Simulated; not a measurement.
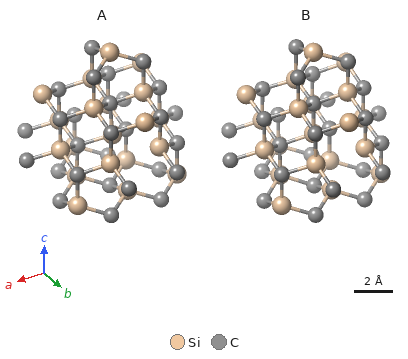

Two geometries of a defect cell of composition Si96C95, drawn at one scale. One is the start of a relaxation, the other its converged end. Style: ball-and-stick. Shown: the atoms within 5.0 Å of the atom that moves most (axes of the cell of the calculation (origin shifted)), from a free direction.

These are results of DFT, PBEsol, PAW, plane waves, not measurements. (plane-wave cutoff 420 eV; k-point mesh 1 × 1 × 1; mesh shifted by (0.25, 0.25, 0.25); collinear spin; atoms relaxed in a fixed cell; force threshold 0.03 eV/Å; at most 80 steps)

Question: Which of the two is the end point?

Answer: Structure A is the relaxed one. The atom that moves furthest is a Si atom (0.17 Å along [−2 3 −1]). Largest moves by element: Si 0.17 Å, C 0.12 Å. The cell stays as it was. Near-neighbour distances that change, for instance: C–Si 1.973 → 1.895 Å, C–Si 1.812 → 1.887 Å, C–Si 1.954 → 1.884 Å, C–Si 1.831 → 1.895 Å. Bond angles that change, for instance: C–Si–C 110.5° → 105.5°, Si–C–Si 108.2° → 112.8°, C–Si–C 105.9° → 110.2°. The energy falls by 3.170 eV per cell of the calculation in 4 geometry steps. The largest force component goes from 1.7 to 0.028 eV/Å. Cost: 12 s on 1 × NVIDIA GB200 with 8 threads of Arm Neoverse-V2, peak memory 2.4 GiB.
